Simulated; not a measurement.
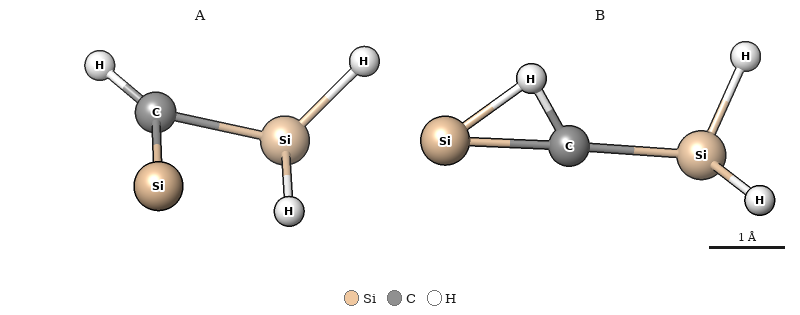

Two geometries of CH3Si2 (multiplicity 2), drawn at one scale. One is the start of a relaxation, the other its converged end. A ball-and-stick model, seen at a tilt.

Computed with UKS PBE-D4/def2-SVP. (force threshold 0.03 eV/Å; at most 250 steps)

### Which of the two is the end point?

Structure A is the relaxed one. It is one of the separated reactants of a reaction. The largest move after the best rigid fit is that of a Si atom, 1.89 Å. By element the largest moves are Si 1.89 Å, H 1.05 Å, C 0.54 Å. Some distances before and after: H–Si 4.317 → 1.862 Å, H–Si 1.430 → 2.675 Å, Si–Si 3.519 → 2.577 Å, H–Si 1.488 → 1.627 Å. Bonds break, among them: H–Si (1.43 → 2.68 Å). Among the angles between lasting bonds that change: Si–C–Si 177.5° → 91.6°, Si–C–H 57.1° → 135.2°, C–Si–H 112.1° → 89.7°. After 20 accepted moves (24 points after the start) the energy has fallen by 1.603 eV. Largest force component: 4.6 eV/Å at the start, 0.016 eV/Å at the end. The line search rejected the trial steps at points 6, 13, 20, 22 of the run. The run took 36 s on 2 threads of Arm Neoverse V1, with other jobs on the host.
